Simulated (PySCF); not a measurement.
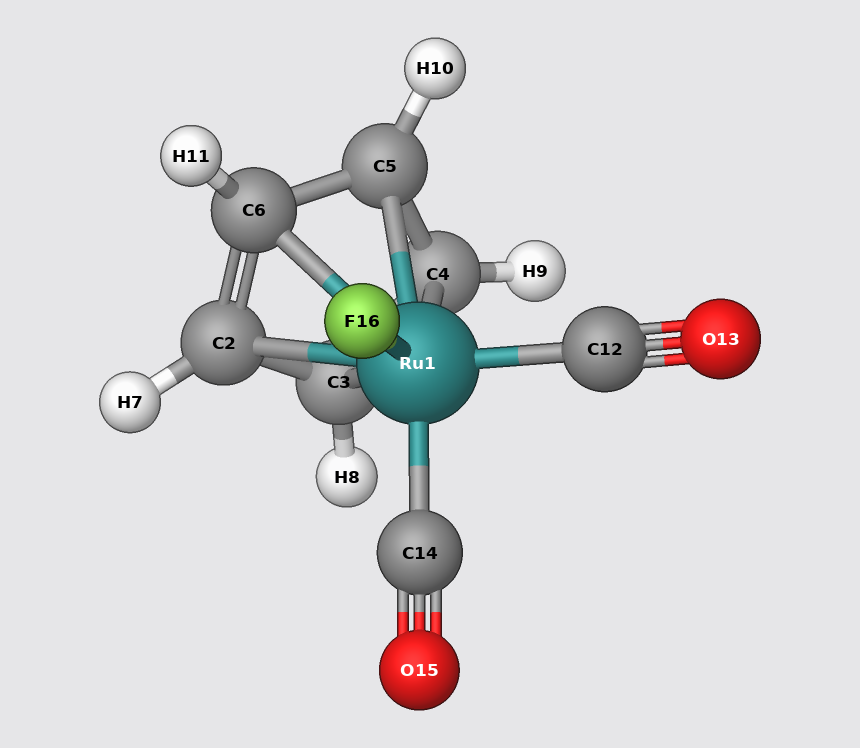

Charge 0, singlet. The computed structure is the end point of a PBE0-D3(BJ)/def2-SVP optimisation. No frequency run is at hand to confirm it as a minimum.

List the bonds and their lengths. Leave out bonds to hydrogen.

```json
{"bond": "Ru1–C2", "length (Å)": "2.256"}
{"bond": "Ru1–C3", "length (Å)": "2.204"}
{"bond": "Ru1–C4", "length (Å)": "2.204"}
{"bond": "Ru1–C5", "length (Å)": "2.258"}
{"bond": "Ru1–C6", "length (Å)": "2.279"}
{"bond": "Ru1–C12", "length (Å)": "1.864"}
{"bond": "Ru1–C14", "length (Å)": "1.862"}
{"bond": "Ru1–F16", "length (Å)": "1.980"}
{"bond": "C2–C3", "length (Å)": "1.440"}
{"bond": "C2–C6", "length (Å)": "1.419"}
{"bond": "C3–C4", "length (Å)": "1.421"}
{"bond": "C4–C5", "length (Å)": "1.440"}
{"bond": "C5–C6", "length (Å)": "1.418"}
{"bond": "C12–O13", "length (Å)": "1.144"}
{"bond": "C14–O15", "length (Å)": "1.144"}
```

Time and hardware: the PBE0-D3(BJ)/def2-SVP geometry optimisation behind this (16 atoms in its input) took 18 min of wall time on one thread of Intel Xeon at 2.5 GHz, with a peak memory of 0.94 GiB. The host was shared with other jobs, which can slow a run.
